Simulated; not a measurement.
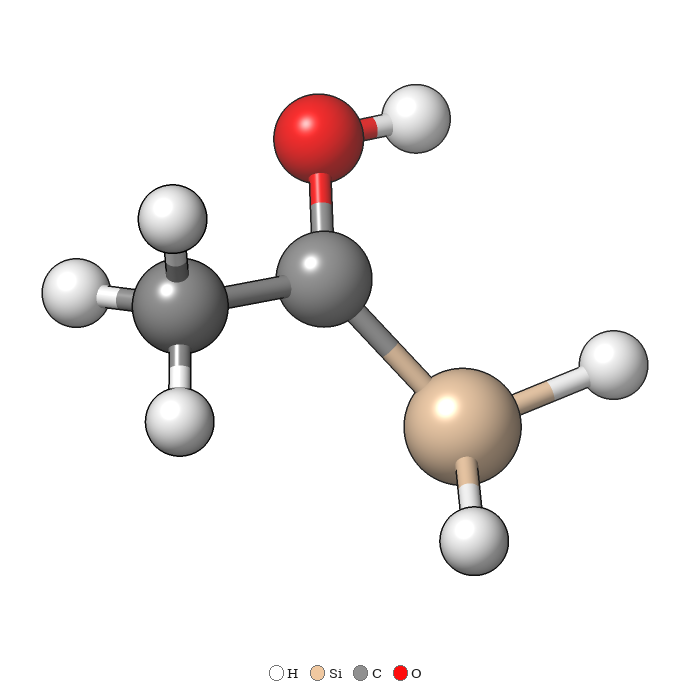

Every bond is drawn as one stick, whatever its order.

The computed structure is the end point of a PBE0-D4/def2-TZVP optimisation.

Identify the structure.

The molecule is C2H6OSi. Coordination, clear cases only: 1 C trigonal planar; 1 C tetrahedral; 1 O bent.

More results for the same structure follow; atom numbers are the same in all pictures, views and colours differ.

## Shape

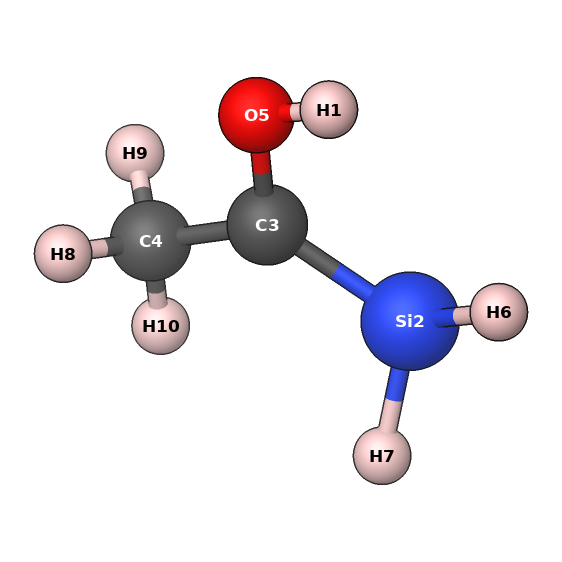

Numbered structure.

Give the bond lengths.

| bond | length (Å) |
| --- | --- |
| H1–O5 | 0.963 |
| Si2–C3 | 1.767 |
| Si2–H6 | 1.488 |
| Si2–H7 | 1.480 |
| C3–C4 | 1.486 |
| C3–O5 | 1.350 |
| C4–H8 | 1.096 |
| C4–H9 | 1.095 |
| C4–H10 | 1.090 |

## Thermal motion

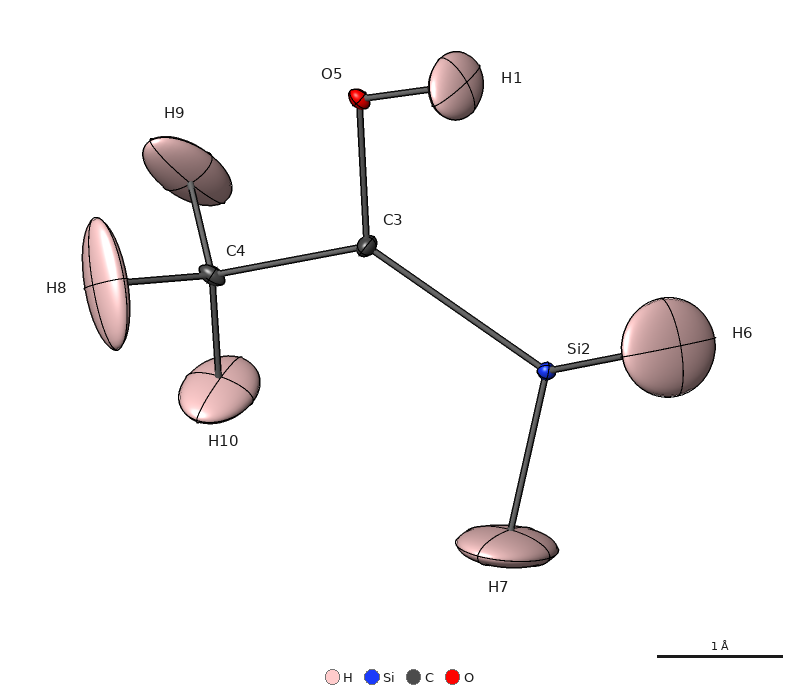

Displacement ellipsoids at the 50 % level, from the internal vibrations of the free molecule (harmonic, no overall translation or rotation; no half-axis is drawn under 0.075 Å). Vibrations computed with RKS PBE0-D4/def2-TZVP. Temperature: 600 K.

Question: Which atom moves most?

Answer: H7, with U_eq = 0.0691 Å².

Question: Does H7 move more along its bond or across it?

Answer: Across it: the root-mean-square amplitude is 0.090 Å along the bond and up to 0.374 Å across, since bending and torsion are softer than stretching.

Give the displacement parameters, one line for each set of equivalent atoms.

| atom | U_eq (Å²) | rms amplitudes (Å) |
| --- | --- | --- |
| H1 | 0.0291 | 0.076, 0.167, 0.231 |
| Si2 | 0.0012 | 0.026, 0.032, 0.043 |
| C3 | 0.0033 | 0.038, 0.060, 0.070 |
| C4 | 0.0028 | 0.026, 0.043, 0.076 |
| O5 | 0.0024 | 0.034, 0.044, 0.064 |
| H6 | 0.0632 | 0.091, 0.256, 0.340 |
| H7 | 0.0691 | 0.089, 0.244, 0.374 |
| H8 | 0.0509 | 0.087, 0.154, 0.348 |
| H9 | 0.0506 | 0.086, 0.157, 0.346 |
| H10 | 0.0459 | 0.083, 0.190, 0.308 |

## Dipole moment

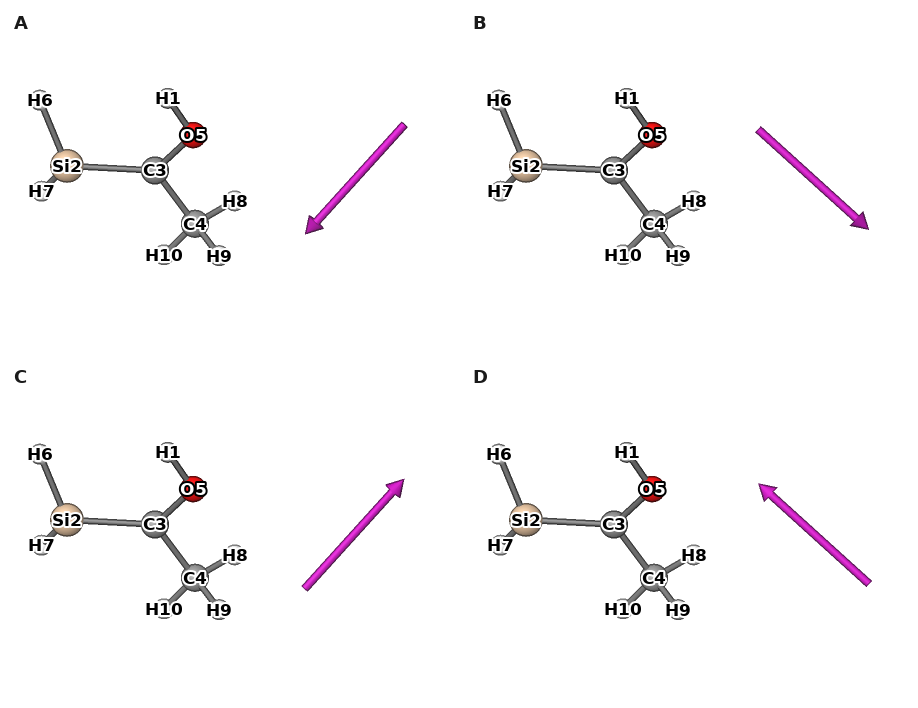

The same molecule four times, each with an arrow. Properties computed with RKS PBE0-D4/def2-TZVP.

Question: Which arrow points along the dipole moment, from the negative to the positive end?

Answer: C. The dipole moment is 0.62 D; it points from the side of H7 to the side of H1 (the outermost atoms at the two ends).

## Charges

The questions are on Mulliken charges. Level of theory: RKS PBE0-D4/def2-TZVP.

Question: Which atom carries the highest charge (most positive or least negative)?

Answer: H1 (0.33 e).

Question: And the lowest?

Answer: C4, O5 (−0.35 e).

List the Mulliken charges.

```json
{"atom": "H1", "value (e)": "0.33"}
{"atom": "Si2", "value (e)": "−0.09"}
{"atom": "C3", "value (e)": "0.07"}
{"atom": "C4", "value (e)": "−0.35"}
{"atom": "O5", "value (e)": "−0.35"}
{"atom": "H6", "value (e)": "−0.01"}
{"atom": "H7", "value (e)": "0.00"}
{"atom": "H8", "value (e)": "0.14"}
{"atom": "H9", "value (e)": "0.14"}
{"atom": "H10", "value (e)": "0.14"}
```

Mulliken values depend strongly on the basis set and can even reverse the polarity of a bond.

Wall times with 10 atoms in the input: PBE0-D4/def2-TZVP, 50 s; PBE0-D4/def2-TZVP vibrational analysis, 75 s. They ran on 4 threads (processor not recorded). This isn't a like-for-like benchmark. The program was a development build.
